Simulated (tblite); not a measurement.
**C₉H₇N₃: geometry relaxation (part 1 of 2)**

System: C₉H₇N₃.
Method: GFN2-xTB geometry optimisation, gas phase (tblite 0.8.0).

It belongs to a series of runs on one base structure; here: CH replaced by N.

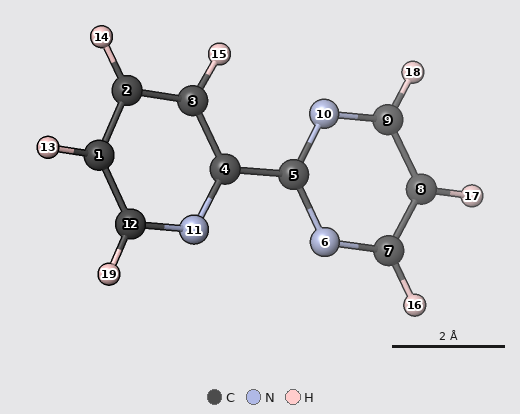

**Figure 1.** The structure as given in the input (ball-and-stick view, seen at a tilt; atoms are numbered from 1 in the order of the input).

**Input**
```
{"job": {"kind": "relax", "xc": "GFN2-xTB", "basis": "xTB"}, "charge": 0, "multiplicity": 1}
C     -3.366900    -0.465100     0.044000
C     -2.865900     0.761900    -0.376900
C     -1.466200     0.853200    -0.351100
C     -0.669800    -0.192900     0.037200
C      0.782000    -0.006500     0.034300
N      1.552600    -1.040200     0.415400
C      2.920400    -0.929800     0.423600
C      3.513600     0.260200     0.033100
C      2.701800     1.318400    -0.373500
N      1.340700     1.162100    -0.361000
N     -1.242200    -1.358500     0.431900
C     -2.596800    -1.520900     0.445400
H     -4.467900    -0.536000     0.044000
H     -3.492800     1.582900    -0.682800
H     -0.971900     1.764900    -0.652000
H      3.544400    -1.760700     0.753300
H      4.596800     0.350000     0.037400
H      3.161400     2.236300    -0.682900
H     -2.983000    -2.469900     0.772900
```

The first line tells a small driver script what to run in tblite; the rest is the geometry in Å.

Launched with:
```bash
OMP_NUM_THREADS=1 python <driver script> task.json out
```

**Output**
```
step      E/eV     max force
  0    -858.72935    3.232
  1    -859.05633    1.026
  2    -859.12849    0.800
  3    -859.19652    0.571
  4    -859.24075    0.570
  5    -859.26595    0.412
  6    -859.28353    0.348
  7    -859.29944    0.336
  8    -859.31187    0.250
  9    -859.31878    0.191
 10    -859.32210    0.121
 11    -859.32366    0.099
 12    -859.32451    0.063
 13    -859.32521    0.071
 14    -859.32591    0.080
 15    -859.32644    0.053
 16    -859.32671    0.033
 17    -859.32683    0.032
 18    -859.32692    0.028
 19    -859.32703    0.027
 20    -859.32712    0.026
 21    -859.32720    0.029
 22    -859.32726    0.023
 23    -859.32734    0.024
 24    -859.32744    0.029
 25    -859.32754    0.030
 26    -859.32763    0.029
 27    -859.32772    0.027
 28    -859.32784    0.028
 29    -859.32800    0.030
 30    -859.32817    0.026
 31    -859.32828    0.016
 32    -859.32833    0.014
 33    -859.32835    0.010
 34    -859.32836    0.008
```

**Trajectory as extended XYZ (Å, eV, eV/Å), 26 of the 35 frames kept, from step=0 to step=34**
```
19
Properties=species:S:1:pos:R:3:forces:R:3 step=0 energy=-858.72935
C    -3.3669   -0.4651    0.0440   -2.4480   0.7870  -0.3360
C    -2.8659    0.7619   -0.3769    1.5880  -0.8610   0.4260
C    -1.4662    0.8532   -0.3511   -1.0450   1.5980  -0.6750
C    -0.6698   -0.1929    0.0372   -1.1030  -1.4420   0.5800
C     0.7820   -0.0065    0.0343    2.6230  -0.3570   0.0870
N     1.5526   -1.0402    0.4154    1.5160  -0.2260   0.1580
C     2.9204   -0.9298    0.4236   -2.3270   0.5590  -0.1730
C     3.5136    0.2602    0.0331    0.3570   0.1310  -0.0920
C     2.7018    1.3184   -0.3735   -2.1420  -1.7590   0.5880
N     1.3407    1.1621   -0.3610    0.9910   0.4420  -0.1170
N    -1.2422   -1.3585    0.4319   -0.3490  -0.2520   0.0580
C    -2.5968   -1.5209    0.4454    3.0050   1.1480  -0.3150
H    -4.4679   -0.5360    0.0440    0.4790  -0.2640   0.0750
H    -3.4928    1.5829   -0.6828    0.0300  -0.0930   0.0240
H    -0.9719    1.7649   -0.6520   -0.0190   0.1230  -0.0410
H     3.5444   -1.7607    0.7533   -0.6280   0.0510  -0.0890
H     4.5968    0.3500    0.0374   -0.2120   0.0710  -0.0230
H     3.1614    2.2363   -0.6829   -0.4480   0.3390  -0.1370
H    -2.9830   -2.4699    0.7729    0.1330   0.0060   0.0020
19
Properties=species:S:1:pos:R:3:forces:R:3 step=1 energy=-859.05633
C    -3.4018   -0.4539    0.0392    0.5990  -0.2900   0.1360
C    -2.8433    0.7496   -0.3708   -0.7610   0.1130  -0.0140
C    -1.4811    0.8760   -0.3608    0.9320  -0.4090   0.1260
C    -0.6856   -0.2135    0.0455    0.2090   0.6470  -0.1420
C     0.8195   -0.0116    0.0355    0.2110  -0.2180  -0.0090
N     1.5742   -1.0434    0.4177   -0.1930  -0.2620   0.1050
C     2.8871   -0.9218    0.4212    0.6110   0.1750   0.0470
C     3.5187    0.2620    0.0318   -0.3530  -0.2910   0.0470
C     2.6712    1.2932   -0.3651    0.4410   0.0780   0.0110
N     1.3549    1.1684   -0.3627   -0.5920  -0.3300   0.0970
N    -1.2472   -1.3622    0.4328    0.8920  -0.1970   0.0910
C    -2.5538   -1.5045    0.4409   -0.5920   0.6970  -0.2680
H    -4.4610   -0.5398    0.0451   -0.5810  -0.2860   0.0610
H    -3.4924    1.5815   -0.6825    0.3720  -0.4430   0.1570
H    -0.9722    1.7667   -0.6526    0.1000   0.4310  -0.1500
H     3.5354   -1.7600    0.7520   -0.8680   0.3390  -0.1950
H     4.5938    0.3510    0.0371   -0.0740   0.0820  -0.0260
H     3.1550    2.2412   -0.6848   -0.8630  -0.4920   0.1470
H    -2.9811   -2.4698    0.7729    0.5090   0.6560  -0.2220
19
Properties=species:S:1:pos:R:3:forces:R:3 step=3 energy=-859.19652
C    -3.3994   -0.4552    0.0406   -0.2030   0.1510  -0.0400
C    -2.8486    0.7482   -0.3681    0.4610  -0.1110   0.0750
C    -1.4647    0.8716   -0.3608   -0.0320   0.2420  -0.0830
C    -0.6734   -0.2019    0.0451    0.3600  -0.1690   0.0640
C     0.8315   -0.0224    0.0357   -0.2290  -0.1800   0.0480
N     1.5766   -1.0551    0.4228    0.0310  -0.0750   0.0390
C     2.8938   -0.9164    0.4232   -0.3550   0.0400  -0.0090
C     3.5119    0.2560    0.0319    0.0790   0.1680  -0.0600
C     2.6702    1.2874   -0.3621   -0.3970  -0.2600   0.0800
N     1.3439    1.1577   -0.3593    0.1290  -0.1740   0.0510
N    -1.2229   -1.3656    0.4345   -0.0360   0.3570  -0.1140
C    -2.5493   -1.4810    0.4327    0.5700   0.0220   0.0140
H    -4.4770   -0.5534    0.0483    0.0910  -0.2170   0.0590
H    -3.4801    1.5667   -0.6773    0.0270   0.0380  -0.0160
H    -0.9686    1.7836   -0.6586   -0.0780   0.0070  -0.0180
H     3.4994   -1.7492    0.7450   -0.1860  -0.2730   0.0760
H     4.5879    0.3545    0.0359   -0.0960   0.0550  -0.0240
H     3.1180    2.2246   -0.6801   -0.4510   0.0460  -0.0240
H    -2.9591   -2.4411    0.7632    0.3140   0.3320  -0.1170
19
Properties=species:S:1:pos:R:3:forces:R:3 step=4 energy=-859.24075
C    -3.4019   -0.4531    0.0407   -0.0920   0.1020  -0.0210
C    -2.8426    0.7450   -0.3651    0.5690  -0.0070   0.0230
C    -1.4550    0.8746   -0.3626   -0.1690   0.1420  -0.0230
C    -0.6597   -0.1989    0.0461    0.1200  -0.0470  -0.0300
C     0.8338   -0.0322    0.0369   -0.2530  -0.0810   0.0600
N     1.5784   -1.0630    0.4264   -0.1380   0.0060   0.0000
C     2.8896   -0.9120    0.4240   -0.2930  -0.0760  -0.0040
C     3.5095    0.2562    0.0307    0.0920   0.1100  -0.0160
C     2.6612    1.2781   -0.3585   -0.3390  -0.1080   0.0150
N     1.3402    1.1480   -0.3564    0.0180  -0.1850   0.0450
N    -1.2097   -1.3598    0.4331   -0.1660   0.3510  -0.1080
C    -2.5350   -1.4667    0.4282    0.4760  -0.0300   0.0330
H    -4.4839   -0.5655    0.0513    0.3160  -0.1470   0.0460
H    -3.4726    1.5594   -0.6748   -0.0330   0.1790  -0.0630
H    -0.9685    1.7928   -0.6622   -0.0870  -0.0640   0.0020
H     3.4758   -1.7495    0.7429    0.0840  -0.4410   0.1600
H     4.5827    0.3577    0.0347   -0.0260   0.0540  -0.0260
H     3.0880    2.2168   -0.6781   -0.2770   0.2320  -0.0820
H    -2.9403   -2.4184    0.7554    0.1980   0.0110  -0.0080
19
Properties=species:S:1:pos:R:3:forces:R:3 step=5 energy=-859.26595
C    -3.4021   -0.4515    0.0409    0.1580   0.1060  -0.0210
C    -2.8317    0.7440   -0.3632    0.1370   0.0620  -0.0250
C    -1.4495    0.8766   -0.3633   -0.0020   0.1840  -0.0260
C    -0.6501   -0.1949    0.0452   -0.1090   0.0030  -0.0610
C     0.8316   -0.0396    0.0386   -0.1670  -0.0190   0.0530
N     1.5755   -1.0681    0.4287   -0.1030  -0.0170   0.0080
C     2.8849   -0.9107    0.4246   -0.1690  -0.2030   0.0280
C     3.5084    0.2567    0.0301   -0.0390   0.0110   0.0230
C     2.6522    1.2720   -0.3565   -0.2020  -0.0110  -0.0200
N     1.3356    1.1379   -0.3536   -0.0430  -0.0640   0.0000
N    -1.2022   -1.3513    0.4308   -0.0310   0.2360  -0.0660
C    -2.5212   -1.4566    0.4252    0.1320  -0.0490   0.0320
H    -4.4836   -0.5758    0.0540    0.3760  -0.0860   0.0310
H    -3.4677    1.5572   -0.6741    0.0410   0.1520  -0.0480
H    -0.9695    1.7984   -0.6647   -0.0780  -0.0880   0.0100
H     3.4616   -1.7567    0.7441    0.1280  -0.3650   0.1420
H     4.5793    0.3608    0.0334    0.0260   0.0520  -0.0240
H     3.0634    2.2152   -0.6781   -0.1960   0.2680  -0.0920
H    -2.9246   -2.4042    0.7504    0.1420  -0.1710   0.0550
19
Properties=species:S:1:pos:R:3:forces:R:3 step=7 energy=-859.29944
C    -3.3895   -0.4456    0.0408    0.3170   0.0030   0.0040
C    -2.8171    0.7491   -0.3636   -0.3050   0.1280  -0.0590
C    -1.4425    0.8869   -0.3649    0.0550   0.0640  -0.0160
C    -0.6455   -0.1858    0.0398   -0.1840   0.1040  -0.0370
C     0.8224   -0.0489    0.0431    0.0950   0.0450  -0.0040
N     1.5661   -1.0767    0.4325   -0.0130  -0.0830   0.0370
C     2.8755   -0.9210    0.4272    0.0980  -0.1640   0.0390
C     3.5017    0.2548    0.0317   -0.1570  -0.1410   0.0580
C     2.6359    1.2665   -0.3558    0.0780   0.0810  -0.0310
N     1.3245    1.1238   -0.3508   -0.0850   0.1080  -0.0490
N    -1.1928   -1.3336    0.4262    0.1340  -0.1440   0.0510
C    -2.5032   -1.4472    0.4233   -0.2210  -0.0720   0.0300
H    -4.4632   -0.5923    0.0588    0.2170   0.0040   0.0010
H    -3.4579    1.5619   -0.6753    0.0800   0.1020  -0.0250
H    -0.9731    1.8036   -0.6683    0.0740   0.1400  -0.0570
H     3.4490   -1.7816    0.7518   -0.0190  -0.0140   0.0090
H     4.5756    0.3672    0.0307   -0.1120   0.0090  -0.0090
H     3.0218    2.2256   -0.6823   -0.1380   0.0430  -0.0170
H    -2.8975   -2.3972    0.7478    0.0850  -0.2130   0.0740
19
Properties=species:S:1:pos:R:3:forces:R:3 step=8 energy=-859.31187
C    -3.3778   -0.4423    0.0405    0.1650  -0.0840   0.0250
C    -2.8153    0.7545   -0.3652   -0.1970   0.1320  -0.0500
C    -1.4412    0.8938   -0.3663    0.0090   0.0170  -0.0210
C    -0.6482   -0.1809    0.0368   -0.0570   0.0730   0.0120
C     0.8194   -0.0512    0.0451    0.1290   0.0370  -0.0280
N     1.5617   -1.0816    0.4347   -0.0130  -0.0380   0.0200
C     2.8723   -0.9302    0.4292    0.1250  -0.0300   0.0150
C     3.4960    0.2514    0.0336   -0.1710  -0.1170   0.0320
C     2.6296    1.2661   -0.3564    0.1460   0.0330  -0.0020
N     1.3191    1.1210   -0.3510   -0.0650   0.0900  -0.0350
N    -1.1885   -1.3286    0.4250    0.0770  -0.2270   0.0700
C    -2.4989   -1.4473    0.4241   -0.0840  -0.0670   0.0270
H    -4.4469   -0.5986    0.0607    0.0830   0.0320  -0.0100
H    -3.4529    1.5680   -0.6771    0.0240   0.0980  -0.0260
H    -0.9732    1.8080   -0.6709    0.1180   0.2020  -0.0720
H     3.4459   -1.7943    0.7562   -0.0740   0.1000  -0.0400
H     4.5713    0.3700    0.0293   -0.1740  -0.0210   0.0030
H     3.0027    2.2328   -0.6850   -0.0870  -0.0780   0.0240
H    -2.8849   -2.4014    0.7492    0.0470  -0.1520   0.0560
19
Properties=species:S:1:pos:R:3:forces:R:3 step=10 energy=-859.32210
C    -3.3642   -0.4417    0.0407   -0.0210  -0.0450   0.0090
C    -2.8174    0.7623   -0.3678    0.0650   0.0170  -0.0010
C    -1.4410    0.9018   -0.3688    0.0210   0.0210  -0.0210
C    -0.6515   -0.1770    0.0360    0.0580  -0.0230   0.0420
C     0.8201   -0.0515    0.0454   -0.0130   0.0090  -0.0230
N     1.5584   -1.0859    0.4368   -0.0280   0.0410  -0.0150
C     2.8707   -0.9382    0.4312   -0.0470   0.0580  -0.0070
C     3.4864    0.2457    0.0359   -0.0510   0.0150  -0.0210
C     2.6267    1.2659   -0.3565   -0.0120  -0.0430   0.0220
N     1.3148    1.1221   -0.3524    0.0090   0.0010   0.0020
N    -1.1827   -1.3313    0.4261    0.0260  -0.0370   0.0110
C    -2.4949   -1.4520    0.4266    0.1080  -0.0530   0.0170
H    -4.4302   -0.6022    0.0618   -0.0330   0.0280  -0.0110
H    -3.4497    1.5788   -0.6801   -0.0380   0.0510  -0.0130
H    -0.9687    1.8187   -0.6755    0.0530   0.0480  -0.0170
H     3.4416   -1.8015    0.7584   -0.0350   0.0730  -0.0320
H     4.5596    0.3708    0.0285   -0.1070  -0.0410   0.0150
H     2.9853    2.2358   -0.6863    0.0300  -0.0790   0.0270
H    -2.8733   -2.4113    0.7527    0.0140  -0.0410   0.0170
19
Properties=species:S:1:pos:R:3:forces:R:3 step=11 energy=-859.32366
C    -3.3623   -0.4428    0.0410   -0.0050   0.0020  -0.0030
C    -2.8173    0.7638   -0.3682    0.0830  -0.0260   0.0120
C    -1.4401    0.9033   -0.3697    0.0220   0.0090  -0.0070
C    -0.6509   -0.1769    0.0370    0.0300  -0.0160   0.0180
C     0.8206   -0.0512    0.0447   -0.0510   0.0130  -0.0110
N     1.5576   -1.0856    0.4368   -0.0310   0.0300  -0.0130
C     2.8698   -0.9380    0.4313   -0.0920   0.0360  -0.0070
C     3.4836    0.2449    0.0358   -0.0070   0.0210  -0.0170
C     2.6264    1.2650   -0.3561   -0.0680  -0.0150   0.0060
N     1.3145    1.1226   -0.3526    0.0010  -0.0080   0.0030
N    -1.1805   -1.3332    0.4267    0.0310   0.0330  -0.0060
C    -2.4926   -1.4539    0.4273    0.0710  -0.0330   0.0070
H    -4.4290   -0.6019    0.0617   -0.0150   0.0200  -0.0080
H    -3.4500    1.5814   -0.6809   -0.0190   0.0080   0.0010
H    -0.9666    1.8218   -0.6766    0.0250  -0.0150   0.0040
H     3.4399   -1.8001    0.7577   -0.0070   0.0320  -0.0150
H     4.5551    0.3699    0.0288   -0.0420  -0.0350   0.0140
H     2.9835    2.2339   -0.6857    0.0570  -0.0400   0.0160
H    -2.8714   -2.4138    0.7536    0.0190  -0.0170   0.0080
19
Properties=species:S:1:pos:R:3:forces:R:3 step=12 energy=-859.32451
C    -3.3610   -0.4434    0.0411    0.0040   0.0000  -0.0010
C    -2.8162    0.7640   -0.3682    0.0570  -0.0140   0.0050
C    -1.4388    0.9040   -0.3702    0.0140   0.0060   0.0010
C    -0.6502   -0.1768    0.0377    0.0040   0.0060  -0.0060
C     0.8200   -0.0508    0.0442   -0.0430   0.0100   0.0000
N     1.5566   -1.0851    0.4367   -0.0590   0.0150  -0.0090
C     2.8678   -0.9371    0.4313   -0.0620   0.0120  -0.0040
C     3.4820    0.2447    0.0355   -0.0220   0.0190  -0.0110
C     2.6251    1.2644   -0.3558   -0.0440  -0.0040  -0.0010
N     1.3141    1.1227   -0.3527   -0.0340   0.0030  -0.0030
N    -1.1785   -1.3337    0.4270    0.0020   0.0370  -0.0040
C    -2.4907   -1.4552    0.4277    0.0440  -0.0020  -0.0040
H    -4.4290   -0.6015    0.0614    0.0190   0.0180  -0.0060
H    -3.4504    1.5827   -0.6811    0.0130  -0.0350   0.0170
H    -0.9649    1.8233   -0.6772    0.0130  -0.0440   0.0130
H     3.4385   -1.7985    0.7570    0.0000   0.0150  -0.0070
H     4.5521    0.3688    0.0292    0.0080  -0.0260   0.0120
H     2.9835    2.2320   -0.6851    0.0620  -0.0080   0.0050
H    -2.8699   -2.4152    0.7542    0.0250  -0.0070   0.0030
19
Properties=species:S:1:pos:R:3:forces:R:3 step=14 energy=-859.32591
C    -3.3576   -0.4445    0.0413    0.0310   0.0000   0.0000
C    -2.8125    0.7640   -0.3681   -0.0310  -0.0130   0.0020
C    -1.4362    0.9053   -0.3709   -0.0060  -0.0080   0.0090
C    -0.6494   -0.1758    0.0382   -0.0340   0.0200  -0.0230
C     0.8169   -0.0494    0.0434    0.0020   0.0150   0.0060
N     1.5515   -1.0841    0.4361   -0.0370  -0.0140   0.0050
C     2.8618   -0.9358    0.4311    0.0010  -0.0230   0.0000
C     3.4775    0.2447    0.0347   -0.0270  -0.0110   0.0090
C     2.6212    1.2640   -0.3557    0.0120   0.0260  -0.0150
N     1.3109    1.1236   -0.3532   -0.0360   0.0350  -0.0130
N    -1.1749   -1.3329    0.4274   -0.0080   0.0030   0.0060
C    -2.4862   -1.4572    0.4280   -0.0390   0.0270  -0.0100
H    -4.4266   -0.5998    0.0608    0.0450   0.0080  -0.0020
H    -3.4495    1.5824   -0.6804    0.0400  -0.0640   0.0270
H    -0.9612    1.8235   -0.6776    0.0150  -0.0280   0.0070
H     3.4360   -1.7954    0.7555   -0.0180   0.0020   0.0000
H     4.5475    0.3655    0.0304    0.0200  -0.0140   0.0060
H     2.9865    2.2289   -0.6838    0.0350   0.0210  -0.0060
H    -2.8655   -2.4179    0.7553    0.0350   0.0190  -0.0080
19
Properties=species:S:1:pos:R:3:forces:R:3 step=15 energy=-859.32644
C    -3.3555   -0.4448    0.0413    0.0200  -0.0080   0.0020
C    -2.8110    0.7635   -0.3679   -0.0390  -0.0090   0.0020
C    -1.4354    0.9060   -0.3710   -0.0120  -0.0120   0.0070
C    -0.6499   -0.1751    0.0379   -0.0240   0.0140  -0.0160
C     0.8153   -0.0483    0.0432    0.0150   0.0210   0.0010
N     1.5482   -1.0838    0.4359   -0.0050  -0.0110   0.0060
C     2.8587   -0.9357    0.4309    0.0110  -0.0170  -0.0030
C     3.4750    0.2446    0.0346   -0.0170  -0.0220   0.0140
C     2.6194    1.2644   -0.3560    0.0260   0.0300  -0.0150
N     1.3088    1.1248   -0.3538   -0.0070   0.0320  -0.0100
N    -1.1738   -1.3323    0.4277   -0.0080  -0.0140   0.0080
C    -2.4847   -1.4578    0.4281   -0.0410   0.0250  -0.0060
H    -4.4242   -0.5988    0.0604    0.0280  -0.0010   0.0000
H    -3.4484    1.5810   -0.6795    0.0230  -0.0440   0.0190
H    -0.9592    1.8227   -0.6776    0.0160  -0.0080   0.0010
H     3.4348   -1.7941    0.7549   -0.0270  -0.0080   0.0040
H     4.5458    0.3636    0.0311   -0.0030  -0.0110   0.0030
H     2.9890    2.2282   -0.6834    0.0130   0.0210  -0.0070
H    -2.8626   -2.4189    0.7557    0.0290   0.0210  -0.0090
19
Properties=species:S:1:pos:R:3:forces:R:3 step=16 energy=-859.32671
C    -3.3542   -0.4451    0.0413    0.0010  -0.0040   0.0000
C    -2.8105    0.7631   -0.3678   -0.0230  -0.0080   0.0030
C    -1.4354    0.9061   -0.3710   -0.0080  -0.0050   0.0010
C    -0.6504   -0.1746    0.0375   -0.0030  -0.0020  -0.0030
C     0.8145   -0.0473    0.0431    0.0160   0.0130  -0.0010
N     1.5465   -1.0837    0.4359   -0.0020   0.0070   0.0000
C     2.8570   -0.9360    0.4308    0.0140  -0.0140  -0.0010
C     3.4735    0.2442    0.0347   -0.0110  -0.0050   0.0060
C     2.6187    1.2651   -0.3565    0.0310   0.0110  -0.0050
N     1.3078    1.1261   -0.3543    0.0140   0.0210  -0.0050
N    -1.1736   -1.3320    0.4279    0.0000  -0.0090   0.0030
C    -2.4844   -1.4578    0.4281   -0.0160   0.0090   0.0020
H    -4.4224   -0.5982    0.0602    0.0040  -0.0070   0.0010
H    -3.4475    1.5795   -0.6787   -0.0020  -0.0160   0.0070
H    -0.9579    1.8221   -0.6775    0.0110   0.0000  -0.0010
H     3.4338   -1.7937    0.7547   -0.0290  -0.0140   0.0050
H     4.5448    0.3624    0.0316   -0.0170  -0.0100   0.0020
H     2.9907    2.2282   -0.6834    0.0030   0.0190  -0.0070
H    -2.8608   -2.4191    0.7558    0.0170   0.0140  -0.0070
```

Time and hardware: the GFN2-xTB geometry optimisation behind this (19 atoms in its input) needed 0.23 s of wall time on one thread of Arm Neoverse V2, with a peak memory of 0.18 GiB. The host was shared, so the time is rough.
